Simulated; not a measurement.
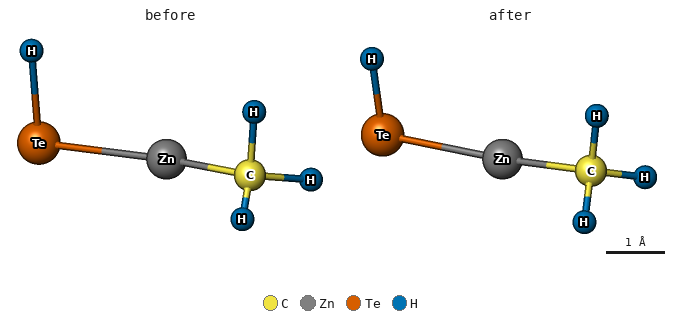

The structure of CH$_{4}$TeZn before (left) and after (right) a relaxation, at one scale.

A ball-and-stick model, seen from a free direction.

These are results of an electronic-structure code, RKS r2SCAN50/def2-SVP, not measurements.

Input file:
```yaml
crystal:
  periodic: [false, false, false]
  atoms:
    - {symbol: C, position_ang: [-1.238000, 0.602801, 0.332157]}
    - {symbol: Zn, position_ang: [0.431866, 0.100500, -0.331284]}
    - {symbol: Te, position_ang: [2.899870, -0.479962, -0.988270]}
    - {symbol: H, position_ang: [-2.046362, 0.661662, -0.710691]}
    - {symbol: H, position_ang: [-1.555875, -0.423777, 0.923428]}
    - {symbol: H, position_ang: [-1.143515, 1.399771, 0.667019]}
    - {symbol: H, position_ang: [2.632690, -1.980631, 0.050451]}
basis:
  gaussian: {orbitals: def2-SVP, final_grid: {core_spheres: 20, valence_spheres: 16, degree: 47}}
hamiltonian: {xc: {name: r2SCAN50}}
accuracy: high
scf: {lower_state_search: off}
relax: {f_tol: 0.001, max_steps: 2}
output: {forces: true}
```

Run as
```bash
dft run in.yaml --threads 4 --pin off --events-out ev --progress --plain --max-ram 10444MiB
```

Q: Summarise the run.

A: The relaxation stopped without meeting its thresholds, so the last structure isn't shown to be converged. The input was poor on purpose: steps. After 1 geometry step the energy has fallen by 2.474 eV. The largest force component goes from 17 to 2.9 eV/Å. Te3 moves most after the best rigid fit: 0.20 Å. By element the largest moves are Te 0.20 Å, H 0.16 Å, C 0.11 Å, Zn 0.09 Å. Among the contacts that change: Te3–H7 1.845 → 1.507 Å, Zn2–Te3 2.619 → 2.438 Å, C1–H6 0.870 → 1.050 Å, C1–H4 1.321 → 1.144 Å. Bond angles that change, for instance: H5–C1–H6 127.6° → 118.2°, Zn2–Te3–H7 84.4° → 92.0°, Zn2–C1–H5 100.3° → 106.5°.

The run behind this (7 atoms in its input) lasted 6 s of wall time on 4 threads of Arm Neoverse V2. The host was shared with other jobs. The program was a development build.
